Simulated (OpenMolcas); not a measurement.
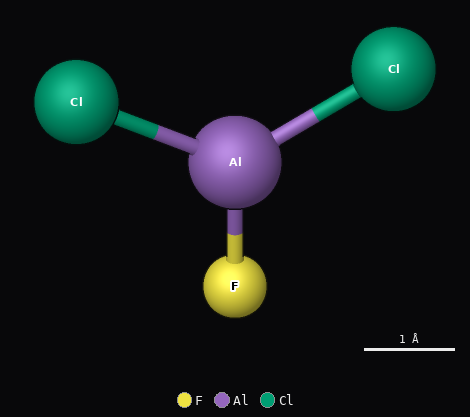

*The structure (ball-and-stick view, seen at a tilt). Sticks mark near contacts.*

Bond lengths as drawn: Al–Cl 2.06 Å and Al–F 1.63 Å.

**Run report: AlCl$_{2}$F, excited-state calculation (part 1 of 4)**

AlCl$_{2}$F, SMILES [F][Al]([Cl])[Cl], computed with CASSCF/ANO-S-VDZP (OpenMolcas 26.06).

The geometry comes from this level: PBE0-D4/def2-TZVP.

### Output
```
--- Start Module: gateway ---

                                              &GATEWAY

                       available to each process: 1.9 GB of memory, 1 thread

++    Symmetry information:
      ---------------------

                    Character Table for C1

                             E
                    a        1  x, y, xy, Rz, z, xz, Ry, yz, Rx, I
--

++    Basis set information:
      ----------------------

      Basis set label: F.ANO-S...3S2P1D.

      Electronic valence basis set:
      ------------------
      Associated Effective Charge   9.000000 au
      Associated Actual Charge      9.000000 au
      Nuclear Model: Point charge

      Shell  nPrim  nBasis  Cartesian Spherical Contaminant
         s      10       3        X
         p       6       2        X
         d       3       1                 X

      Basis set label: AL.ANO-S...4S3P1D.

      Electronic valence basis set:
      ------------------
      Associated Effective Charge  13.000000 au
      Associated Actual Charge     13.000000 au
      Nuclear Model: Point charge

      Shell  nPrim  nBasis  Cartesian Spherical Contaminant
         s      13       4        X
         p      10       3        X
         d       4       1                 X

      Basis set label: CL.ANO-S...4S3P1D.

      Electronic valence basis set:
      ------------------
      Associated Effective Charge  17.000000 au
      Associated Actual Charge     17.000000 au
      Nuclear Model: Point charge

      Shell  nPrim  nBasis  Cartesian Spherical Contaminant
         s      13       4        X
         p      10       3        X
         d       4       1                 X
--

++    Molecular structure info:
      -------------------------

                    ************************************************
                    **** Cartesian Coordinates / bohr, angstrom ****
                    ************************************************

     Center  Label                x              y              z                     x              y              z
        1      F1               0.165200       0.733629       3.179181              0.087420       0.388220       1.682350
        2      AL2              0.009071       0.040686       0.176878              0.004800       0.021530       0.093600
        3      CL3              2.311211      -2.765973      -1.253739              1.223040      -1.463690      -0.663450
        4      CL4             -2.485500       1.991639      -2.102339             -1.315270       1.053930      -1.112510

                    ***************************************
                    *    InterNuclear Distances / bohr    *
                    ***************************************

               1 F1            2 AL2           3 CL3           4 CL4
    1 F1       0.000000
    2 AL2      3.085185        0.000000
    3 CL3      6.041801        3.901775        0.000000
    4 CL4      6.041792        3.901786        6.809070        0.000000

                    *******************************************
                    *    InterNuclear Distances / angstrom    *
                    *******************************************

               1 F1            2 AL2           3 CL3           4 CL4
    1 F1       0.000000
    2 AL2      1.632610        0.000000
    3 CL3      3.197183        2.064730        0.000000
    4 CL4      3.197179        2.064736        3.603205        0.000000
--

            Nuclear Potential Energy            244.29536169 au

--- Stop Module: gateway /rc=_RC_ALL_IS_WELL_ ---

--- Start Module: seward ---

                                              &SEWARD

                       available to each process: 1.9 GB of memory, 1 thread

               SEWARD will generate:
                  Multipole Moment integrals up to order  2
                  Kinetic Energy integrals
                  Nuclear Attraction integrals (point charge)
                  One-Electron Hamiltonian integrals
                  Velocity integrals
                  Orbital angular momentum around ( -0.0234  -0.1039  -0.4502 )
                  Velocity quadrupole around ( -0.0234  -0.1039  -0.4502 )
                  RI decomposed two-electron repulsion integrals stored Cholesky style
                   - acCD auxiliary basis
                   - CD Threshold:   1.00E-04

                   Integrals are discarded if absolute value <: 1.00E-14
                   Integral cutoff threshold is set to       <: 1.00E-16

            Nuclear Potential Energy            244.29536169 au

      Basis set specifications :
      Symmetry species         a
      Basis functions           68

--- Stop Module: seward /rc=_RC_ALL_IS_WELL_ ---
--- Module seward spent 1 second ---

--- Start Module: rasscf ---

                                              &RASSCF

                       available to each process: 1.9 GB of memory, 1 thread

      Header of the ONEINT file:
      --------------------------

      OrdInt status: non-squared

      Cartesian coordinates in angstrom:
      -----------------------------------------------------
      No.  Label        X            Y            Z
      -----------------------------------------------------
       1   F1         0.08742000   0.38822000   1.68235000
       2   AL2        0.00480000   0.02153000   0.09360000
       3   CL3        1.22304000  -1.46369000  -0.66345000
       4   CL4       -1.31527000   1.05393000  -1.11251000
      -----------------------------------------------------
      Nuclear repulsion energy =  244.29536169

++    Wave function specifications:
      -----------------------------

      Number of closed shell electrons          52
      Number of electrons in active shells       4
      Max number of holes in RAS1 space          0
      Max nr of electrons in RAS3 space          0
      Number of inactive orbitals               26
      Number of active orbitals                  4
      Number of secondary orbitals              38
      Spin quantum number                      0.0
      State symmetry                             1
--

++    Orbital specifications:
      -----------------------

      Symmetry species                           1
                                                 a
      Frozen orbitals                            0
      Inactive orbitals                         26
      Active orbitals                            4
      RAS1 orbitals                              0
      RAS2 orbitals                              4
      RAS3 orbitals                              0
      Secondary orbitals                        38
      Deleted orbitals                           0
      Number of basis functions                 68
--

++    CI expansion specifications:
      ----------------------------

      Number of CSFs                            20
      Number of spin combinations               21
      Number of determinants                    36
      Number of root(s) required                 6
      Root chosen for geometry opt.              6
      CI roots used                              1     2     3     4     5     6
      weights                                0.167 0.167 0.167 0.167 0.167 0.167
      highest root included in the CI            6
      max. size of the explicit Hamiltonian     20
--

++    Optimization specifications:
      ----------------------------

      RASSCF algorithm: LK RI/DF
      Maximum number of macro iterations       200
      Maximum number of SX iterations          100
      Threshold for RASSCF energy            1.000E-08
      Threshold for max MO rotation          1.000E-01
      Threshold for max BLB element          1.000E-04
      Level shift parameter                  5.000E-01
      Make Quasi-Newton update
--

      The MO-coefficients are taken from the file:
      step2.RasOrb
      Title: RASSCF average (pseudo-natural) orbitals

      Total molecular charge    0.00

      ************************************************************************************************************************
      *                                            Wave function control section                                             *
      ************************************************************************************************************************

                                         RASSCF iterations: Energy and convergence statistics
                                         ----------------------------------------------------

          iter iter root      energy       change     param      element    value   shift minimum  type update hh:mm:ss
 Nr of preliminary CI iterations:   1
      Total energies have been shifted. Add                -1000.00 au
        1   1    3    0  -260.31019970    0.00E+00   2.18E-05   25  28 1  6.37E-06   0.32   0.00    SX    NO    0:00:00
        2   1    3    0  -260.31019971   -7.28E-10   2.19E-05   25  28 1  6.42E-06   0.32   0.00    SX    NO    0:00:00
        3   1    3    0  -260.31019971   -5.47E-10   2.21E-05   25  28 1  6.48E-06   0.32   0.00    SX    NO    0:00:00
        4   1    3    0  -260.31019971   -4.93E-10   2.23E-05   25  28 1  6.53E-06   0.32   0.00    SX    NO    0:00:00
      Convergence after  4 iterations
        5   1    3    0  -260.31019971   -4.62E-10   2.23E-05   25  28 1  6.58E-06   0.32   0.00    SX    NO    0:00:00

      ************************************************************************************************************************
                                                      Wave function printout:
                       occupation of active orbitals, and spin coupling of open shells (u,d: Spin up or down)
      ************************************************************************************************************************

      Note: transformation to natural orbitals
      has been made, which may change the order of the CSFs.

      printout of CI-coefficients larger than  0.05 for root  1
      energy=   -1260.595553
      conf/sym  1111     Coeff  Weight
             1  2200   0.99547 0.99096
             2  2ud0  -0.09167 0.00840

      printout of CI-coefficients larger than  0.05 for root  2
      energy=   -1260.306924
      conf/sym  1111     Coeff  Weight
             2  2ud0   0.09205 0.00847
             5  u20d  -0.97804 0.95656
            15  uudd   0.18012 0.03244

      printout of CI-coefficients larger than  0.05 for root  3
      energy=   -1260.301784
      conf/sym  1111     Coeff  Weight
             3  2u0d   0.98573 0.97166
             4  u2d0   0.14227 0.02024
             7  20ud   0.07217 0.00521

      printout of CI-coefficients larger than  0.05 for root  4
      energy=   -1260.292461
      conf/sym  1111     Coeff  Weight
             3  2u0d   0.14630 0.02140
             4  u2d0  -0.98286 0.96601
             9  ud20   0.08375 0.00701
            11  ud02  -0.06929 0.00480

      printout of CI-coefficients larger than  0.05 for root  5
      energy=   -1260.264140
      conf/sym  1111     Coeff  Weight
             1  2200   0.09348 0.00874
             2  2ud0   0.98608 0.97235
             5  u20d   0.09844 0.00969
             6  2020   0.09014 0.00813

      printout of CI-coefficients larger than  0.05 for root  6
      energy=   -1260.100338
      conf/sym  1111     Coeff  Weight
             4  u2d0  -0.11008 0.01212
             9  ud20  -0.53549 0.28675
            11  ud02   0.83495 0.69713

      Natural orbitals and occupation numbers for root  1
      sym 1:   1.999882   1.998468   0.001452   0.000198

      Natural orbitals and occupation numbers for root  2
      sym 1:   1.025544   1.981844   0.018157   0.974455

      Natural orbitals and occupation numbers for root  3
      sym 1:   1.979071   1.019696   0.021950   0.979283

      Natural orbitals and occupation numbers for root  4
      sym 1:   1.021985   1.972783   0.974337   0.030895

      Natural orbitals and occupation numbers for root  5
      sym 1:   1.990659   1.259508   0.740035   0.009799

      Natural orbitals and occupation numbers for root  6
      sym 1:   0.998628   1.032033   0.566075   1.403264

      ************************************************************************************************************************
      *                                                    Final results                                                     *
      ************************************************************************************************************************

++    Final optimization conditions:
      ------------------------------

      Average CI energy                           -1260.31019971
      RASSCF energy for state  6                  -1260.10033774
      Super-CI energy                                -0.00000000
      RASSCF energy change                           -0.00000000
      Max change in MO coefficients               1.543E-05
      Max non-diagonal density matrix element     2.231E-05
      Maximum BLB matrix element                  6.581E-06
      (orbital pair  25,  28 in symmetry   1)
      Norm of electronic gradient            2.186E-01
--

      Final state energy(ies):
      ------------------------

::    RASSCF root number  1 Total energy:  -1260.59555251
::    RASSCF root number  2 Total energy:  -1260.30692364
::    RASSCF root number  3 Total energy:  -1260.30178398
::    RASSCF root number  4 Total energy:  -1260.29246061
::    RASSCF root number  5 Total energy:  -1260.26413977
::    RASSCF root number  6 Total energy:  -1260.10033774

++    Molecular orbitals:
      -------------------

      Pseudonatural active orbitals and approximate occupation numbers

      MOLECULAR ORBITALS FOR SYMMETRY SPECIES 1: a

      INDEX  ENERGY  OCCUPATION COEFFICIENTS ...
          1 -104.9016    2.0000
                51 CL4    1s     ( 0.9988)
          2 -104.8998    2.0000
                33 CL3    1s     ( 0.9988)
          3  -58.5632    2.0000
                15 AL2    1s     ( 0.9995)
          4  -26.2377    2.0000
                 1 F1     1s     ( 0.9999)
          5  -10.6365    2.0000
                52 CL4    2s     ( 0.9986)
          6  -10.6344    2.0000
                34 CL3    2s     (-0.9986)
          7   -8.1019    2.0000
                55 CL4    2px    ( 0.7027)  58 CL4    2py    ( 0.6849)  61 CL4    2pz    (-0.1925)
          8   -8.1018    2.0000
                55 CL4    2px    ( 0.6511)  58 CL4    2py    (-0.5099)  61 CL4    2pz    ( 0.5622)
          9   -8.0998    2.0000
                37 CL3    2px    ( 0.5765)  40 CL3    2py    (-0.3986)  43 CL3    2pz    ( 0.7133)
         10   -8.0996    2.0000
                37 CL3    2px    (-0.4076)  40 CL3    2py    ( 0.6162)  43 CL3    2pz    ( 0.6738)
         11   -8.0996    2.0000
                55 CL4    2px    (-0.2869)  58 CL4    2py    ( 0.5204)  61 CL4    2pz    ( 0.8043)
         12   -8.0975    2.0000
                37 CL3    2px    ( 0.7082)  40 CL3    2py    ( 0.6792)  43 CL3    2pz    (-0.1928)
         13   -4.9759    2.0000
                16 AL2    2s     ( 0.9997)
         14   -3.2923    2.0000
                19 AL2    2px    (-0.7058)  22 AL2    2py    ( 0.6800)  25 AL2    2pz    (-0.1959)
         15   -3.2912    2.0000
                22 AL2    2py    (-0.2753)  25 AL2    2pz    (-0.9601)
         16   -3.2876    2.0000
                19 AL2    2px    (-0.7080)  22 AL2    2py    (-0.6791)  25 AL2    2pz    ( 0.1936)
         17   -1.5469    2.0000
                 2 F1     2s     (-0.9654)
         18   -1.1606    2.0000
                35 CL3    3s     (-0.5865)  53 CL4    3s     (-0.7366)
         19   -1.1492    2.0000
                35 CL3    3s     (-0.7343)  53 CL4    3s     ( 0.5836)
         20   -0.6918    2.0000
                 2 F1     2s     (-0.2007)   6 F1     2py    (-0.1736)   8 F1     2pz    (-0.7672)  16 AL2    2s     (-0.1001)
                17 AL2    3s     ( 0.1961)  35 CL3    3s     (-0.1065)  38 CL3    3px    (-0.1461)  41 CL3    3py    ( 0.1822)
                44 CL3    3pz    ( 0.1051)  53 CL4    3s     (-0.1096)  56 CL4    3px    ( 0.1610)  59 CL4    3py    (-0.1195)
                62 CL4    3pz    ( 0.1698)
         21   -0.6340    2.0000
                 4 F1     2px    ( 0.6125)   6 F1     2py    (-0.6016)   8 F1     2pz    ( 0.1271)  35 CL3    3s     (-0.1004)
                38 CL3    3px    (-0.1309)  41 CL3    3py    ( 0.1682)  44 CL3    3pz    ( 0.1110)  62 CL4    3pz    (-0.1883)

         22   -0.6258    2.0000
                 6 F1     2py    ( 0.1629)   8 F1     2pz    ( 0.4672)  17 AL2    3s     ( 0.2004)  26 AL2    3pz    (-0.1703)
                35 CL3    3s     (-0.1718)  38 CL3    3px    (-0.2907)  41 CL3    3py    ( 0.3437)  44 CL3    3pz    ( 0.1342)
                53 CL4    3s     (-0.1933)  56 CL4    3px    ( 0.3720)  59 CL4    3py    (-0.3241)  62 CL4    3pz    ( 0.2178)

         23   -0.6257    2.0000
                 4 F1     2px    (-0.6803)   6 F1     2py    (-0.6495)   8 F1     2pz    ( 0.1971)
         24   -0.5849    2.0000
                 4 F1     2px    (-0.2816)   6 F1     2py    ( 0.2809)  20 AL2    3px    ( 0.1369)  23 AL2    3py    (-0.1369)
                31 AL2    3d1+   (-0.1028)  35 CL3    3s     (-0.1704)  38 CL3    3px    (-0.3327)  41 CL3    3py    ( 0.4166)
                44 CL3    3pz    ( 0.2453)  53 CL4    3s     ( 0.1623)  56 CL4    3px    (-0.3429)  59 CL4    3py    ( 0.2497)
                62 CL4    3pz    (-0.3785)
         25   -0.5450    2.0000
                 8 F1     2pz    (-0.1137)  44 CL3    3pz    (-0.1103)  56 CL4    3px    ( 0.2779)  59 CL4    3py    (-0.4936)
                62 CL4    3pz    (-0.7541)
         26   -0.5443    2.0000
                38 CL3    3px    (-0.6739)  41 CL3    3py    (-0.6519)  44 CL3    3pz    ( 0.1803)
         27   -0.4455    1.4995
                38 CL3    3px    (-0.3800)  41 CL3    3py    ( 0.1510)  44 CL3    3pz    (-0.8695)
         28   -0.4495    1.4914
                56 CL4    3px    (-0.6793)  59 CL4    3py    (-0.6579)  62 CL4    3pz    ( 0.1818)
         29    0.0315    0.4396
                 4 F1     2px    (-0.1666)   6 F1     2py    (-0.1598)  20 AL2    3px    ( 0.8158)  23 AL2    3py    ( 0.7826)
                26 AL2    3pz    (-0.2231)  31 AL2    3d1+   (-0.1077)  38 CL3    3px    (-0.2677)  41 CL3    3py    (-0.2571)
                56 CL4    3px    (-0.2634)  59 CL4    3py    (-0.2525)
         30   -0.0029    0.5695
                 2 F1     2s     ( 0.1715)   8 F1     2pz    (-0.1842)  16 AL2    2s     (-0.1441)  17 AL2    3s     (-1.2981)
                18 AL2    4s     (-0.2872)  26 AL2    3pz    ( 0.2660)  28 AL2    3d2-   (-0.2199)  30 AL2    3d0    ( 0.1250)
                35 CL3    3s     ( 0.3929)  38 CL3    3px    (-0.2729)  41 CL3    3py    ( 0.3142)  44 CL3    3pz    ( 0.1050)
                53 CL4    3s     ( 0.4087)  56 CL4    3px    ( 0.2932)  59 CL4    3py    (-0.2451)  62 CL4    3pz    ( 0.2130)
```

The OpenMolcas run behind this (4 atoms in its input) took 5.7 s on one thread of Arm Neoverse V1. The command was `pymolcas step5.input > step5.log`. The host was shared with other jobs, which can slow a run.
